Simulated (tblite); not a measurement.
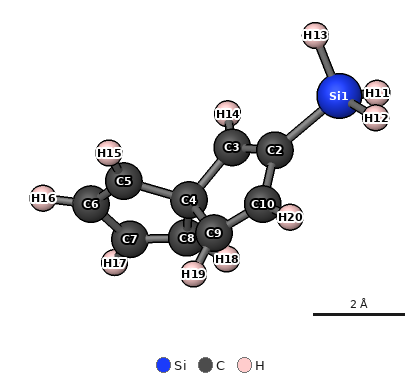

**Figure 1.** The input geometry (ball-and-stick view, seen at a tilt; atoms are numbered from 1 in the order of the input). Bond lengths as drawn: C–C 1.34 to 1.50 Å, C–H 1.07 to 1.08 Å, C–Si 1.88 Å and H–Si 1.46 to 1.47 Å.

# Run report: C₉H₁₀Si, frequency calculation

System: C₉H₁₀Si, SMILES [SiH3]C1=CC2(C=CC=C2)C=C1.
Method: GFN2-xTB harmonic vibrations, gas phase (tblite 0.8.0).

It belongs to a series of runs on one base structure; here: H replaced by SiH3.

The input
```
{"job": {"kind": "ir", "xc": "GFN2-xTB", "basis": "xTB"}, "charge": 0, "multiplicity": 1}
Si     3.429804     0.062300    -0.239465
C      1.574041    -0.222199    -0.284082
C      0.626319     0.495779     0.342981
C     -0.745043    -0.044752     0.040137
C     -1.523469    -0.428905     1.267559
C     -2.664168     0.267770     1.316298
C     -2.741112     1.142997     0.162902
C     -1.648481     0.979331    -0.590795
C     -0.417860    -1.202211    -0.861836
C      0.904230    -1.281556    -1.031918
H      3.729407     1.411480    -0.726207
H      4.073483    -0.927832    -1.105799
H      3.919647    -0.086196     1.133761
H      0.766134     1.351356     0.977895
H     -1.159247    -1.160480     1.964187
H     -3.420825     0.207623     2.078689
H     -3.561190     1.810838    -0.033801
H     -1.391766     1.472843    -1.509462
H     -1.184729    -1.830205    -1.276217
H      1.429676    -2.007303    -1.627862
```

The first line tells a small driver script what to run in tblite; the rest is the geometry in Å.

Launched with:
```bash
OMP_NUM_THREADS=1 python <driver script> task.json out
```

Output
```
mode    cm-1     km/mol
  1     -63.3      0.12
  2      62.9      0.27
  3      75.5      0.49
  4     154.5      0.08
  5     199.0      0.49
  6     233.3      0.02
  7     356.5      6.32
  8     485.2      2.44
  9     486.4      1.55
 10     495.2     15.27
 11     523.0     22.19
 12     549.2     31.51
 13     555.9     48.87
 14     608.1     35.85
 15     778.4     31.10
 16     783.5    140.83
 17     784.9    124.96
 18     786.9     14.31
 19     787.4    387.11
 20     787.8    164.40
 21     802.1      9.09
 22     803.1      5.16
 23     805.1      0.09
 24     869.1      2.02
 25     872.1      0.02
 26     876.2      0.08
 27     879.2     22.59
 28     885.3     27.34
 29    1028.2     14.46
 30    1066.5     21.79
 31    1074.9      1.96
 32    1076.8      3.92
 33    1097.3     13.10
 34    1134.0      0.26
 35    1137.1      1.09
 36    1186.8      5.37
 37    1221.9     37.00
 38    1231.9      0.30
 39    1306.5     11.46
 40    1334.9     35.93
 41    1542.7    106.89
 42    1564.5      8.89
 43    1619.8     14.83
 44    1631.6      0.14
 45    2245.3    402.85
 46    2249.7    308.75
 47    2255.7    207.79
 48    3116.3     31.38
 49    3118.5     11.80
 50    3125.9     48.98
 51    3134.4     25.62
 52    3140.5     40.91
 53    3146.2     58.99
 54    3148.3     11.33
```

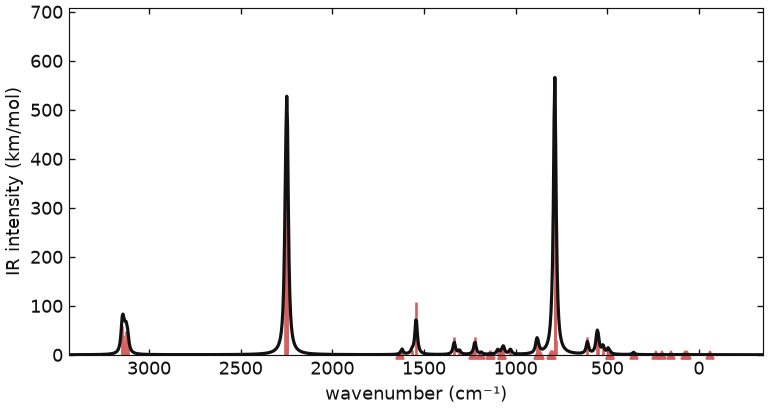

**Figure 2.** Harmonic infrared spectrum, unscaled: sticks (degenerate modes added up, dark ones marked on the axis) with a Lorentzian envelope of 16 cm⁻¹ full width, scaled to the tallest stick; imaginary modes are drawn at negative wavenumbers. 54 modes from 63i to 3148 cm⁻¹, 1 imaginary beyond 8i (63i cm⁻¹): not a clean minimum; so soft a mode can be a shallow saddle, an incomplete relaxation or noise of the force constants. The strongest line is at 787 cm⁻¹ (566 km/mol).

Key numbers

| quantity | value |
| --- | --- |
| outcome | converged |
| total energy | −707.7728 eV |
| zero-point energy | 93.2400 kcal/mol |
| hardware | 1 CPU thread, shared host |
| wall time | 0.79 s |
| peak memory | 0.18 GiB |

Hardware: one thread of Arm Neoverse V2. The machine was shared with other jobs.
